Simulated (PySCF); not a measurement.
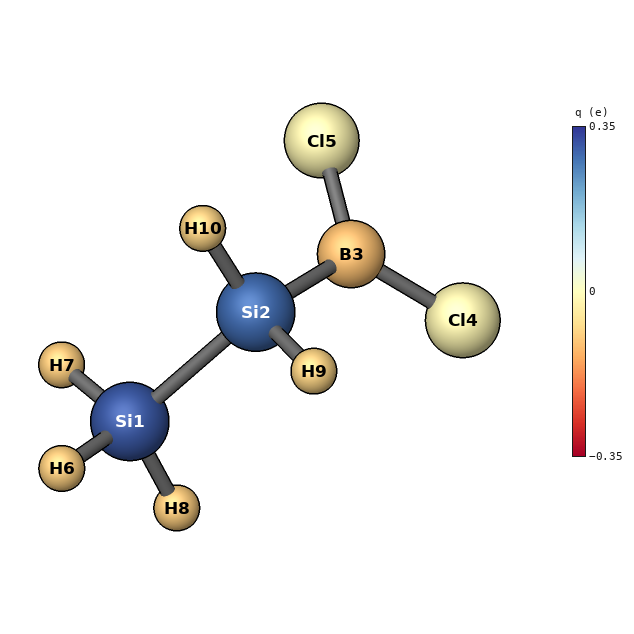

Atoms are coloured by their IAO charges. The geometry was computed by an optimisation with GFN2-xTB. No frequency run is at hand to confirm it as a minimum. Method: PBE0/pcSseg-1, gas phase (PySCF 2.14.0).

List the IAO charges.

```tsv
atom	value (e)
Si1	0.31
Si2	0.29
B3	−0.11
Cl4	−0.02
Cl5	−0.02
H6	−0.09
H7	−0.10
H8	−0.10
H9	−0.08
H10	−0.08
```

The geometry is semi-empirical. Around B, Si such bond lengths and angles can be off by a tenth of an ångström or more and by several degrees, and values that hang on the shape move with them.

Run time: the PBE0/pcSseg-1 NMR shielding run behind this (10 atoms in its input) took 13 s (wall time) on one thread (processor not recorded).
